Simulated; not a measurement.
**What a change does: single-point calculation on CH2BF3S**

System: CH2BF3S, SMILES FBC(F)(F)S.
Method of run A: RKS B3LYP-D4/def2-SVP.

Text and figures count atoms from 1; the logs count them from 0 in places.

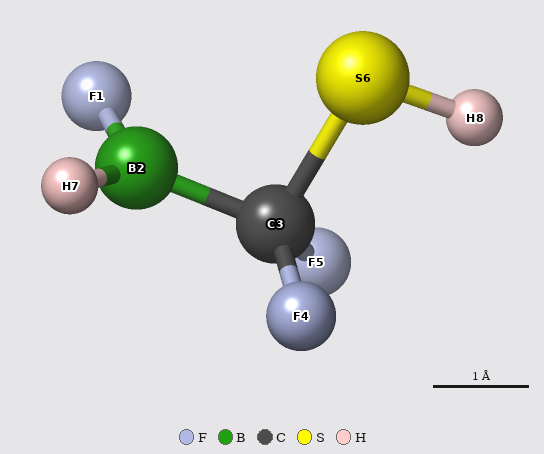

The structure (ball-and-stick view, seen at a tilt; atoms are numbered from 1 in the order of the input). Bond lengths as drawn: B–C 1.58 Å, B–F 1.32 Å, B–H 1.20 Å, C–F 1.35 Å, C–S 1.88 Å and H–S 1.35 Å.

### Input, run A
```yaml
crystal:
  periodic: [false, false, false]
  atoms:
    - { symbol: F, position_ang: [-0.859972, -1.032794, 1.398626] }
    - { symbol: B, position_ang: [-0.330305, -1.019005, 0.187033] }
    - { symbol: C, position_ang: [-0.190928, 0.370941, -0.551144] }
    - { symbol: F, position_ang: [0.096557, 0.292167, -1.866629] }
    - { symbol: F, position_ang: [-1.199428, 1.249567, -0.380733] }
    - { symbol: S, position_ang: [1.364632, 0.960975, 0.316909] }
    - { symbol: H, position_ang: [0.075834, -2.035328, -0.310023] }
    - { symbol: H, position_ang: [1.140061, 2.257743, 0.001168] }
basis:
  gaussian: { orbitals: def2-SVP }
hamiltonian:
  xc: { name: B3LYP }
  dispersion: d4
output:
  forces: true
```

Launched with:
```bash
dft run input.yaml --threads 1 --pin off --max-ram 2560MiB --backend cpu --events-out ev --progress --plain --runs-dir out
```

Hardware: 1 thread of Intel Xeon @ 3.00GHz (Skylake/Cascade Lake), 16 GiB of memory available, shared host.

### Output (run A)
```
Engine: dft, x86_64-unknown-linux-gnu
Functional definition: B3LYP
  parameter a0 = 0.2
  parameter ax = 0.72
  parameter ac = 0.81
  exchange = (1 - a0 - ax)*slater_x + ax*b88_x + a0*exact_x
  correlation = (1 - ac)*vwn_rpa_c + ac*lyp_c
937 factors; integrals over basis functions are off by at most 1.2e-3 eV
mean field evaluation 1: about -20720.0494 eV, gradient 3.5e1 eV
mean field evaluation 2: about -20718.4763 eV, gradient 4.9e1 eV
mean field evaluation 4: about -20721.8517 eV, gradient 1.6e0 eV
mean field evaluation 8: about -20722.0213 eV, gradient 2.6e-1 eV
mean field evaluation 16: about -20722.0214 eV, gradient 9.1e-5 eV
mean field -20722.02144224 eV, -761.5202421116 hartree, gradient 1.6e-5 eV, S^2 0.000000; 0 other end points of the search recorded, 0 dependent functions left out
the calculation of the forces begins
reference -20722.02164421 eV, -761.5202495341 hartree; 28, 28 occupied and 70, 70 virtual orbitals, 937 factors
Total energy: -20722.29788973 eV, -761.5304013696 hartree
Atom 0 at    -0.859972    -1.032794     1.398626 Å, force     0.057957    -0.066960    -0.387507 eV/Å
Atom 1 at    -0.330305    -1.019005     0.187033 Å, force    -0.647039    -0.312832     0.263354 eV/Å
Atom 2 at    -0.190928     0.370941    -0.551144 Å, force     1.024025     0.223997     0.329716 eV/Å
Atom 3 at     0.096557     0.292167    -1.866629 Å, force    -0.490667    -0.080875    -0.370089 eV/Å
Atom 4 at    -1.199428     1.249567    -0.380733 Å, force    -0.082906    -0.029835    -0.035653 eV/Å
Atom 5 at     1.364632     0.960975     0.316909 Å, force     0.043740     0.285817     0.086028 eV/Å
Atom 6 at     0.075834    -2.035328    -0.310023 Å, force     0.101182    -0.037702     0.105492 eV/Å
Atom 7 at     1.140061     2.257743     0.001168 Å, force    -0.006292     0.018390     0.008659 eV/Å
Dipole moment:     0.038091     0.010227    -0.011860 e Å
```

The input of run B differs as follows (lines with − go, lines with + come):
```diff
-    - { symbol: F, position_ang: [0.096557, 0.292167, -1.866629] }
-    - { symbol: F, position_ang: [-1.199428, 1.249567, -0.380733] }
-    - { symbol: S, position_ang: [1.364632, 0.960975, 0.316909] }
+    - { symbol: F, position_ang: [-1.056119, 0.566751, -1.567243] }
+    - { symbol: F, position_ang: [-0.183182, 1.471135, 0.228349] }
+    - { symbol: S, position_ang: [1.497994, 0.080525, -1.31575] }
-    - { symbol: H, position_ang: [1.140061, 2.257743, 0.001168] }
+    - { symbol: H, position_ang: [1.035462, 0.228605, -2.579026] }
```

Predict how the results change.

With the same method and basis, run B lies 4.9 kcal/mol higher. The largest force goes from 1.099 to 1.313 eV/Å.

### Output (run B)
```
Engine: dft, x86_64-unknown-linux-gnu
Functional definition: B3LYP
  parameter a0 = 0.2
  parameter ax = 0.72
  parameter ac = 0.81
  exchange = (1 - a0 - ax)*slater_x + ax*b88_x + a0*exact_x
  correlation = (1 - ac)*vwn_rpa_c + ac*lyp_c
940 factors; integrals over basis functions are off by at most 1.0e-3 eV
mean field evaluation 1: about -20719.8741 eV, gradient 3.4e1 eV
mean field evaluation 2: about -20718.3036 eV, gradient 4.9e1 eV
mean field evaluation 4: about -20721.6409 eV, gradient 1.5e0 eV
mean field evaluation 8: about -20721.8115 eV, gradient 1.9e-1 eV
mean field evaluation 16: about -20721.8116 eV, gradient 1.0e-4 eV
mean field -20721.81155157 eV, -761.5125287719 hartree, gradient 1.2e-5 eV, S^2 0.000000; 0 other end points of the search recorded, 0 dependent functions left out
the calculation of the forces begins
reference -20721.81174888 eV, -761.5125360230 hartree; 28, 28 occupied and 70, 70 virtual orbitals, 940 factors
Total energy: -20722.08504361 eV, -761.5225794188 hartree
Atom 0 at    -0.859972    -1.032794     1.398626 Å, force     0.302584    -0.090777    -0.079399 eV/Å
Atom 1 at    -0.330305    -1.019005     0.187033 Å, force    -0.951736    -0.371450     0.824580 eV/Å
Atom 2 at    -0.190928     0.370941    -0.551144 Å, force     1.108949     0.049494    -0.637159 eV/Å
Atom 3 at    -1.056119     0.566751    -1.567243 Å, force    -0.533294    -0.037787    -0.039609 eV/Å
Atom 4 at    -0.183182     1.471135     0.228349 Å, force    -0.167007    -0.216670     0.037306 eV/Å
Atom 5 at     1.497994     0.080525    -1.315750 Å, force     0.591211     0.745954    -0.195583 eV/Å
Atom 6 at     0.075834    -2.035328    -0.310023 Å, force    -0.374743    -0.031034     0.046544 eV/Å
Atom 7 at     1.035462     0.228605    -2.579026 Å, force     0.024036    -0.047730     0.043321 eV/Å
Dipole moment:     0.025655    -0.198544    -0.224172 e Å
```

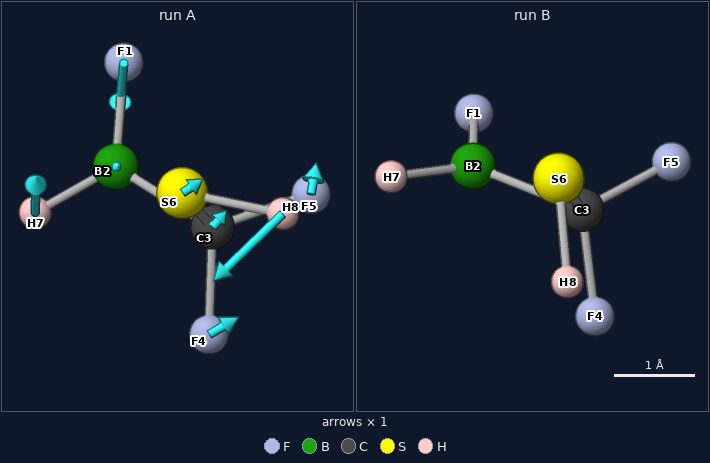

The two input geometries at one scale (ball-and-stick view, seen at a tilt). The teal arrows on the first give the shifts of the atoms after the best rigid fit, at true length. H8 moves most after the best rigid fit: 1.23 Å. By element the largest moves are H 1.23 Å, F 1.10 Å, S 0.32 Å, C 0.29 Å, B 0.09 Å.

### The two runs side by side

| quantity | run A | run B |
| --- | --- | --- |
| outcome | converged | converged |
| total energy (hartree) | −761.530401 | −761.522579 |
| largest force (eV/Å) | 1.099 | 1.313 |
| basis functions | 98 | 98 |
| wall time (shared host) | 3.7 s | 3.7 s |
